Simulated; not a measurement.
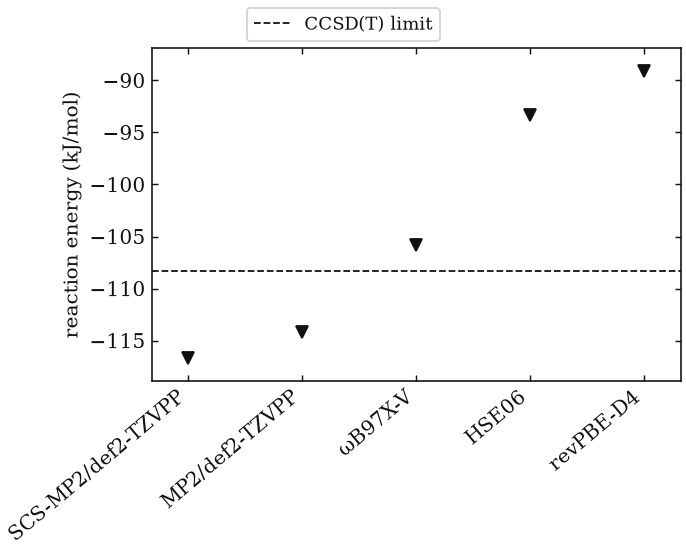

Electronic reaction energy of CH₅BZn (C[BH][ZnH]) + CH₆OSi (C[SiH2]O) → CH₆OSiZn (C[SiH2][O][ZnH]) + CH₅B (BC) (SMILES in brackets) at several levels (functionals in def2-TZVPP unless a basis is named), isolated molecules at PBE0-D4 triple-zeta geometries, minima by their frequencies, no zero-point or thermal terms. The line is frozen-core CCSD(T) at the basis limit (MP2 extrapolated from triple and quadruple zeta, plus CCSD(T) less MP2 in a smaller set). Choice of cores on heavy atoms: Zn/Cu 3s3p. No dispersion term is added to HSE06. The distance of SCS-MP2/def2-TZVPP and MP2/def2-TZVPP to the limit includes basis error.

> What do zero-point energy and temperature add?

Zero-point change −3.3 kJ/mol; at 298.15 K and 1 bar the CCSD(T) limit plus thermal terms gives an enthalpy of reaction of −110.9 and a free energy of −113.4 kJ/mol (harmonic PBE0-D4 modes, ideal gas).

> Give the values.

```tsv
level	kJ/mol	less CCSD(T) limit
SCS-MP2/def2-TZVPP	−116.7	−8.4
MP2/def2-TZVPP	−114.2	−5.8
ωB97X-V	−105.9	2.5
HSE06	−93.3	15.0
revPBE-D4	−89.1	19.2
CCSD(T) limit	−108.3	0.0
```

Caveats: no scalar relativity up to krypton; one conformer of each flexible molecule.
